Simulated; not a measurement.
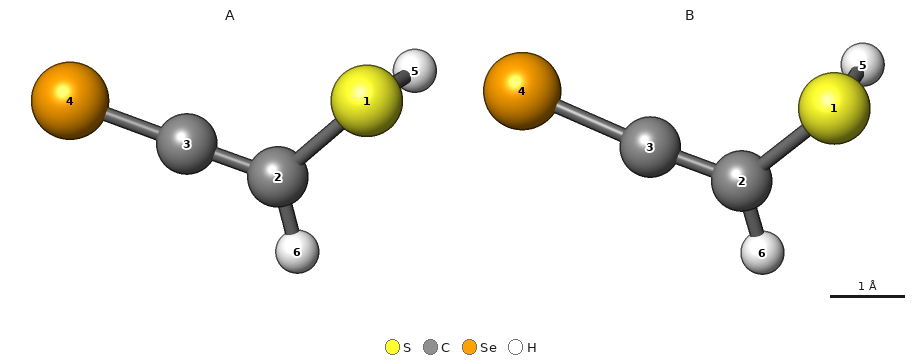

Two geometries of C2H2SSe, drawn at one scale. One is the start of a relaxation, the other its converged end. A ball-and-stick model, seen face on.

All numbers below come from RKS PBE0/def2-SVP. Set-up: no spin polarisation; force threshold 0.015 eV/Å; at most 40 steps.

Which of the two is the end point?

Answer. Structure A is the relaxed one. The run was meant to prepare an end point of a later path (torsion) calculation, from a guessed geometry; whether the relaxed structure still is that end point isn't judged here. The atom that moves furthest after the best rigid fit is H5 (0.20 Å). By element the largest moves are H 0.20 Å, Se 0.19 Å, S 0.16 Å, C 0.10 Å. Among the contacts that change: C3–Se4 1.914 → 1.693 Å, S1–H5 1.457 → 1.355 Å, C2–H6 1.083 → 1.096 Å, C2–C3 1.328 → 1.317 Å. Bond angles that change, for instance: C2–S1–H5 91.0° → 97.5°, C2–C3–Se4 175.8° → 179.3°, S1–C2–H6 118.2° → 120.3°. Over 10 geometry steps the energy falls by 20.4 kcal/mol. Largest force component: 4.8 eV/Å at the start, 0.01 eV/Å at the end. Cost: 82 s on 1 thread of AMD EPYC 7R43 64-Core Processor (Zen 3), on a shared host, peak memory 0.2 GiB.
